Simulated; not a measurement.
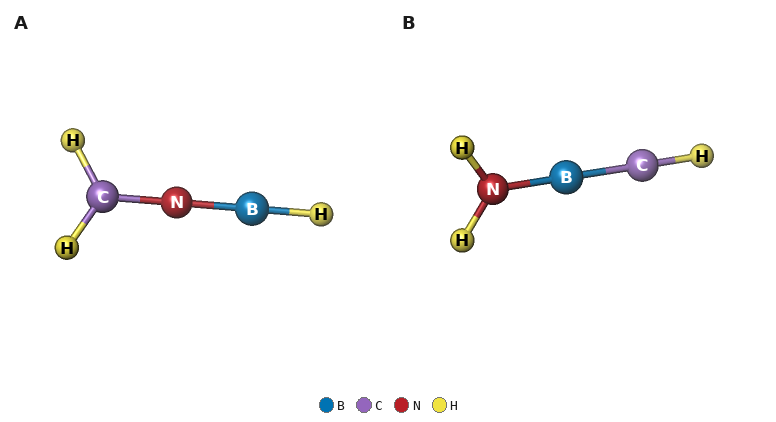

2 stationary structures of one formula. Charge +1, singlet. Geometries: PBE-D4/def2-SVP. Electronic energies: PBE-D4/def2-SVP, without zero-point energy. No frequency run is at hand to confirm each as a minimum.

Rank them by energy, lowest first.

Answer. A is lowest (C2v); B lies 2.187 eV above it.

Time and hardware: of two timed runs behind this (inputs of 6 atoms), the shorter took 14 s of wall time and the longer 15 s, on 2 threads of Arm Neoverse V1. The hosts were shared, and the program was a development build.
